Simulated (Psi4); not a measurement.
Run report: C₄H₁₂Ge, single-point calculation (part 1 of 2)

The run: single-point calculation of C₄H₁₂Ge. Method and program: PBE/def2-SVP, UKS, dispersion D3(BJ) (Psi4 1.11).

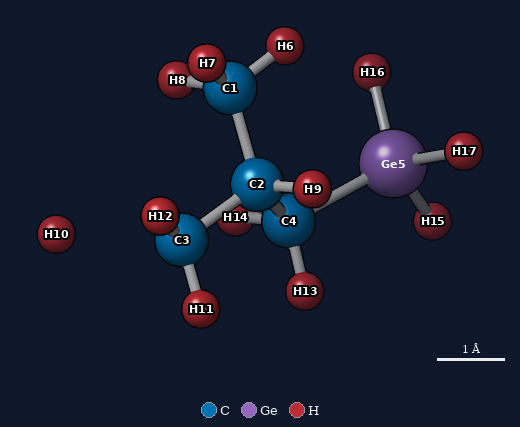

The input geometry (ball-and-stick view, seen at a tilt; atoms are numbered from 1 in the order of the input). Sticks mark near contacts.

### Input (calc.dat)
```
memory 1600 mb

molecule {
  0 1
  C     -0.410166     1.104012     1.491547
  C      0.995614     0.964662     0.925407
  C      1.680534    -0.272148     1.491997
  C      0.995084     0.922282    -0.601523
  Ge     0.297294     2.529132    -1.486023
  H     -0.897546     2.024282     1.159677
  H     -0.394026     1.113672     2.584087
  H     -1.038106     0.264822     1.174977
  H      1.574814     1.842862     1.239717
  H      0.479460    -2.264940     0.870230
  H      2.702284    -0.368708     1.116297
  H      1.724364    -0.236908     2.583917
  H      2.014464     0.776342    -0.972153
  H      0.411784     0.063542    -0.952683
  H      0.696024     2.524212    -2.973443
  H     -1.237756     2.615852    -1.403563
  H      0.888034     3.788742    -0.822123
  symmetry c1
}

set {
  reference uks
  guess_mix true
}

set reference uhf
set stability_analysis follow
set max_attempts 5
energy('scf/def2-SVP')
set reference uks
set stability_analysis none
set guess read
set guess_mix false

E = energy('pbe-d3(bj)/def2-SVP')
```

Run on 1 thread of Intel Xeon (Granite Rapids), 64 GiB of memory available, shared host.

Launch command:
```bash
psi4 -i calc.dat -o calc.out -n 1
```

### Output
```
Psi4 1.11 release

   => Loading Basis Set <=

    Name: DEF2-SVP
    Role: ORBITAL
    Keyword: BASIS

         ---------------------------------------------------------
                                   SCF
                              UHF Reference
                        1 Threads,   1525 MiB Core
         ---------------------------------------------------------

  ==> Geometry <==

    Molecular point group: c1
    Full point group: C1

    Geometry (in Angstrom), charge = 0, multiplicity = 1:

       Center              X                  Y                   Z               Mass
    ------------   -----------------  -----------------  -----------------  -----------------
         C           -0.918221425356    -0.625800143263     1.987955982565    12.000000000000
         C            0.487558574644    -0.765150143263     1.421815982565    12.000000000000
         C            1.172478574644    -2.001960143263     1.988405982565    12.000000000000
         C            0.487028574644    -0.807530143263    -0.105114017435    12.000000000000
         GE          -0.210761425356     0.799319856737    -0.989614017435    73.921177761000
         H           -1.405601425356     0.294469856737     1.656085982565     1.007825032230
         H           -0.902081425356    -0.616140143263     3.080495982565     1.007825032230
         H           -1.546161425356    -1.464990143263     1.671385982565     1.007825032230
         H            1.066758574644     0.113049856737     1.736125982565     1.007825032230
         H           -0.028595425356    -3.994752143263     1.366638982565     1.007825032230
         H            2.194228574644    -2.098520143263     1.612705982565     1.007825032230
         H            1.216308574644    -1.966720143263     3.080325982565     1.007825032230
         H            1.506408574644    -0.953470143263    -0.475744017435     1.007825032230
         H           -0.096271425356    -1.666270143263    -0.456274017435     1.007825032230
         H            0.187968574644     0.794399856737    -2.477034017435     1.007825032230
         H           -1.745811425356     0.886039856737    -0.907154017435     1.007825032230
         H            0.379978574644     2.058929856737    -0.325714017435     1.007825032230

  Running in c1 symmetry.

  Rotational constants: A =      0.22115  B =      0.04460  C =      0.04022 [cm^-1]
  Rotational constants: A =   6629.89497  B =   1337.12374  C =   1205.72197 [MHz]
  Nuclear repulsion =  354.103757186153189

  Charge       = 0
  Multiplicity = 1
  Electrons    = 68
  Nalpha       = 34
  Nbeta        = 34

  ==> Algorithm <==

  SCF Algorithm Type is DF.
  DIIS enabled.
  MOM disabled.
  Fractional occupation disabled.
  Guess Type is SAD.
  Energy threshold   = 1.00e-06
  Density threshold  = 1.00e-06
  Integral threshold = 1.00e-12

  ==> Primary Basis <==

  Basis Set: DEF2-SVP
    Blend: DEF2-SVP
    Number of shells: 72
    Number of basis functions: 148
    Number of Cartesian functions: 155
    Spherical Harmonics?: true
    Max angular momentum: 2

   => Loading Basis Set <=

    Name: (DEF2-SVP AUX)
    Role: JKFIT
    Keyword: DF_BASIS_SCF

  ==> Integral Setup <==

  DFHelper Memory: AOs need 0.130 GiB; user supplied 1.118 GiB.
  SCF_SUBTYPE=INCORE selected. In-core MEM_DF algorithm will be used.
  Using in-core AOs.

  ==> MemDFJK: Density-Fitted J/K Matrices <==

    J tasked:                   Yes
    K tasked:                   Yes
    wK tasked:                   No
    Memory [MiB]:              1144
    Algorithm:                 Core
    Schwarz Cutoff:           1E-12
    Mask sparsity (%):       5.6885
    Fitting Condition:        1E-10

   => Auxiliary Basis Set <=

  Basis Set: (DEF2-SVP AUX)
    Blend: DEF2-UNIVERSAL-JKFIT
    Number of shells: 232
    Number of basis functions: 782
    Number of Cartesian functions: 967
    Spherical Harmonics?: true
    Max angular momentum: 5

  Minimum eigenvalue in the overlap matrix is 1.8878763737E-03.
  Reciprocal condition number of the overlap matrix is 2.7919263497E-04.
    Using symmetric orthogonalization.

  ==> Pre-Iterations <==

  SCF Guess: Superposition of Atomic Densities via on-the-fly atomic UHF (no occupation information).

   -------------------------
    Irrep   Nso     Nmo
   -------------------------
     A        148     148
   -------------------------
    Total     148     148
   -------------------------

  ==> Iterations <==

                           Total Energy        Delta E     RMS |[F,P]|

   @DF-UHF iter SAD: -2228.78178331008758   -2.22878e+03   0.00000e+00
  Mixing beta HOMO/LUMO orbitals (34,35)
   @DF-UHF iter   1: -2231.90796543248553   -3.12618e+00   1.46394e-02 ADIIS/DIIS
   @DF-UHF iter   2: -2232.20409718287647   -2.96132e-01   1.30632e-02 ADIIS/DIIS
   @DF-UHF iter   3: -2232.82476643111113   -6.20669e-01   7.95715e-03 ADIIS/DIIS
   @DF-UHF iter   4: -2233.22127648984542   -3.96510e-01   7.69349e-04 ADIIS/DIIS
   @DF-UHF iter   5: -2233.24122665752338   -1.99502e-02   3.62132e-04 ADIIS/DIIS
   @DF-UHF iter   6: -2233.24762891895989   -6.40226e-03   2.79443e-04 ADIIS/DIIS
   @DF-UHF iter   7: -2233.25383988600834   -6.21097e-03   2.96473e-04 ADIIS/DIIS
   @DF-UHF iter   8: -2233.25155460546102    2.28528e-03   2.73237e-04 ADIIS/DIIS
   @DF-UHF iter   9: -2233.24328082327611    8.27378e-03   8.96664e-05 DIIS
   @DF-UHF iter  10: -2233.24369090797563   -4.10085e-04   5.48677e-05 DIIS
   @DF-UHF iter  11: -2233.24371884284346   -2.79349e-05   2.13456e-05 DIIS
   @DF-UHF iter  12: -2233.24373463448001   -1.57916e-05   7.82374e-06 DIIS
   @DF-UHF iter  13: -2233.24373719093865   -2.55646e-06   2.45458e-06 DIIS
   @DF-UHF iter  14: -2233.24373736282814   -1.71889e-07   1.09861e-06 DIIS
   @DF-UHF iter  15: -2233.24373738551503   -2.26869e-08   4.66055e-07 DIIS
  Energy and wave function converged.

    Negative totally symmetric eigenvalue detected: -0.181861
    Wavefunction unstable!
    Lowest UHF->UHF stability eigenvalues:
       A -0.181861

    Rotating orbitals by 0.5 * pi / 2 radians along unstable eigenvector.
    Running SCF again with the rotated orbitals.
   @DF-UHF iter  16: -2233.10543402289568   -2.23311e+03   2.01934e-03 ADIIS/DIIS
   @DF-UHF iter  17: -2233.27560744158382   -1.70173e-01   9.38123e-04 ADIIS/DIIS
   @DF-UHF iter  18: -2233.30149565715692   -2.58882e-02   3.35703e-04 ADIIS/DIIS
   @DF-UHF iter  19: -2233.30648466004550   -4.98900e-03   8.76818e-05 DIIS
   @DF-UHF iter  20: -2233.30686253329668   -3.77873e-04   3.64224e-05 DIIS
   @DF-UHF iter  21: -2233.30691818420064   -5.56509e-05   1.76830e-05 DIIS
   @DF-UHF iter  22: -2233.30693194046535   -1.37563e-05   7.05028e-06 DIIS
   @DF-UHF iter  23: -2233.30693381518131   -1.87472e-06   2.75380e-06 DIIS
   @DF-UHF iter  24: -2233.30693415143378   -3.36252e-07   1.07046e-06 DIIS
   @DF-UHF iter  25: -2233.30693419310228   -4.16685e-08   5.66801e-07 DIIS
    Wavefunction stable under totally symmetric rotations.
    Lowest totally symmetric eigenvalue: 0.230456
    Lowest UHF->UHF stability eigenvalues:
       A 0.230456

    Stability analysis over.

  ==> Post-Iterations <==

   @Spin Contamination Metric:   8.877801654E-01
   @S^2 Expected:                0.000000000E+00
   @S^2 Observed:                8.877801654E-01
   @S   Expected:                0.000000000E+00
   @S   Observed:                0.000000000E+00

    Orbital Energies [Eh]
    ---------------------

    Alpha Occupied:

       1A   -405.186113     2A    -52.113474     3A    -46.214681
       4A    -46.214665     5A    -46.214372     6A    -11.241844
       7A    -11.229010     8A    -11.223702     9A    -11.222744
      10A     -7.170183    11A     -5.148373    12A     -5.148310
      13A     -5.147683    14A     -1.622547    15A     -1.622385
      16A     -1.621550    17A     -1.618436    18A     -1.618204
      19A     -1.074895    20A     -0.925272    21A     -0.880927
      22A     -0.749809    23A     -0.705829    24A     -0.626549
      25A     -0.601941    26A     -0.578212    27A     -0.537404
      28A     -0.500794    29A     -0.489442    30A     -0.484765
      31A     -0.480427    32A     -0.454445    33A     -0.451374
      34A     -0.412504

    Alpha Virtual:

      35A      0.129274    36A      0.159580    37A      0.183884
      38A      0.193375    39A      0.211726    40A      0.222280
      41A      0.225419    42A      0.235308    43A      0.257885
      44A      0.265835    45A      0.276688    46A      0.294945
      47A      0.314062    48A      0.373696    49A      0.387268
      50A      0.405087    51A      0.414990    52A      0.459293
      53A      0.481881    54A      0.521103    55A      0.530427
      56A      0.575555    57A      0.594850    58A      0.623576
      59A      0.651324    60A      0.659677    61A      0.668970
      62A      0.691700    63A      0.711211    64A      0.762011
      65A      0.777595    66A      0.820288    67A      0.854644
      68A      0.870845    69A      0.875444    70A      0.887699
      71A      0.897526    72A      0.918417    73A      0.921441
      74A      0.933830    75A      0.939480    76A      0.956288
      77A      0.960575    78A      0.974172    79A      1.025063
      80A      1.034525    81A      1.064491    82A      1.094716
      83A      1.134001    84A      1.148217    85A      1.177788
      86A      1.325634    87A      1.336753    88A      1.438563
      89A      1.451539    90A      1.561573    91A      1.595134
      92A      1.625080    93A      1.634148    94A      1.642239
      95A      1.679556    96A      1.766808    97A      1.800003
      98A      1.814614    99A      1.837612   100A      1.861284
     101A      1.889468   102A      1.922539   103A      1.948858
     104A      1.953081   105A      1.959338   106A      1.989541
     107A      2.037750   108A      2.059125   109A      2.083542
     110A      2.097282   111A      2.107108   112A      2.128584
     113A      2.157603   114A      2.176656   115A      2.183060
     116A      2.190576   117A      2.207844   118A      2.242576
     119A      2.251930   120A      2.284224   121A      2.299943
     122A      2.320946   123A      2.363532   124A      2.430609
     125A      2.493973   126A      2.584009   127A      2.614637
     128A      2.659833   129A      2.703946   130A      2.739555
     131A      2.776696   132A      2.901639   133A      2.921169
     134A      2.928106   135A      2.934890   136A      2.964518
     137A      2.999580   138A      3.064821   139A      3.113630
     140A      3.120596   141A      3.129070   142A      3.223453
     143A      3.223738   144A      3.285224   145A      3.312916
     146A      3.359305   147A      3.428130   148A      3.446673

    Beta Occupied:

       1A   -405.186101     2A    -52.113466     3A    -46.214679
       4A    -46.214663     5A    -46.214358     6A    -11.254252
       7A    -11.239918     8A    -11.224104     9A    -11.223144
      10A     -7.170155    11A     -5.148367    12A     -5.148304
      13A     -5.147637    14A     -1.622542    15A     -1.622379
      16A     -1.621535    17A     -1.618428    18A     -1.618192
      19A     -1.087349    20A     -0.928067    21A     -0.924115
      22A     -0.768955    23A     -0.707619    24A     -0.635664
      25A     -0.608409    26A     -0.585765    27A     -0.542561
      28A     -0.508462    29A     -0.503140    30A     -0.487668
      31A     -0.455151    32A     -0.451640    33A     -0.417361
      34A     -0.395481

    Beta Virtual:

      35A      0.091869    36A      0.157056    37A      0.183554
      38A      0.193109    39A      0.206387    40A      0.221147
      41A      0.230436    42A      0.231201    43A      0.254715
      44A      0.263937    45A      0.273594    46A      0.293999
      47A      0.310084    48A      0.372062    49A      0.384183
      50A      0.391620    51A      0.414225    52A      0.459198
      53A      0.481007    54A      0.519440    55A      0.526621
      56A      0.574810    57A      0.593178    58A      0.636570
      59A      0.656914    60A      0.662436    61A      0.673909
      62A      0.702420    63A      0.746487    64A      0.747979
      65A      0.775791    66A      0.788902    67A      0.846171
      68A      0.857112    69A      0.871948    70A      0.884154
      71A      0.892299    72A      0.911953    73A      0.916250
      74A      0.932064    75A      0.939565    76A      0.949306
      77A      0.954293    78A      0.969575    79A      1.019219
      80A      1.031618    81A      1.058561    82A      1.092553
      83A      1.133366    84A      1.146660    85A      1.176884
      86A      1.322773    87A      1.330275    88A      1.429580
      89A      1.446782    90A      1.561211    91A      1.589236
      92A      1.641638    93A      1.668551    94A      1.737545
      95A      1.744212    96A      1.785554    97A      1.800142
      98A      1.816489    99A      1.841866   100A      1.864849
     101A      1.921718   102A      1.930838   103A      1.934681
     104A      1.950474   105A      1.954386   106A      1.988851
     107A      2.036482   108A      2.058712   109A      2.082440
     110A      2.095192   111A      2.106618   112A      2.125911
     113A      2.151614   114A      2.165585   115A      2.181350
     116A      2.188050   117A      2.206331   118A      2.237360
     119A      2.243170   120A      2.280208   121A      2.295957
     122A      2.313440   123A      2.343378   124A      2.422059
     125A      2.485024   126A      2.571193   127A      2.605242
     128A      2.654814   129A      2.697504   130A      2.722004
     131A      2.772766   132A      2.900658   133A      2.914865
     134A      2.926492   135A      2.933478   136A      2.961250
     137A      2.997611   138A      3.056769   139A      3.113086
     140A      3.120077   141A      3.127723   142A      3.214986
     143A      3.220524   144A      3.278508   145A      3.311929
     146A      3.355002   147A      3.422924   148A      3.444767

    Final Occupation by Irrep:
              A
    DOCC [    34 ]
    SOCC [     0 ]
    NA   [    34 ]
    NB   [    34 ]

  @DF-UHF Final Energy: -2233.30693419310228

   => Energetics <=

    Nuclear Repulsion Energy =            354.1037571861531887
    One-Electron Energy =               -3811.6790225304757769
    Two-Electron Energy =                1224.2683311512200817
    Total Energy =                      -2233.3069341931022791

  UHF NO Occupations:
  HONO-2 :   32  A 1.9990874
  HONO-1 :   33  A 1.9984233
  HONO-0 :   34  A 1.3457935
  LUNO+0 :   35  A 0.6542065
  LUNO+1 :   36  A 0.0015767
  LUNO+2 :   37  A 0.0009126
  LUNO+3 :   38  A 0.0008171

Computation Completed

Properties will be evaluated at   0.000000,   0.000000,   0.000000 [a0]

Properties computed using the SCF density matrix

 Multipole Moments:

 ------------------------------------------------------------------------------------
     Multipole            Electronic (a.u.)      Nuclear  (a.u.)        Total (a.u.)
 ------------------------------------------------------------------------------------

 L = 1.  Multiply by 2.5417464519 to convert [e a0] to [Debye]
 Dipole X            :         -2.5400503            2.7511182            0.2110679
 Dipole Y            :         15.5791771          -15.5682852            0.0108919
 Dipole Z            :        -18.0166036           18.2407323            0.2241287
 Magnitude           :                                                    0.3080616
```

Cost: the Psi4 run behind this (17 atoms in its input) took 39 s of wall time on one thread of Intel Xeon 6975P-C (Granite Rapids). The machine was shared with other jobs.
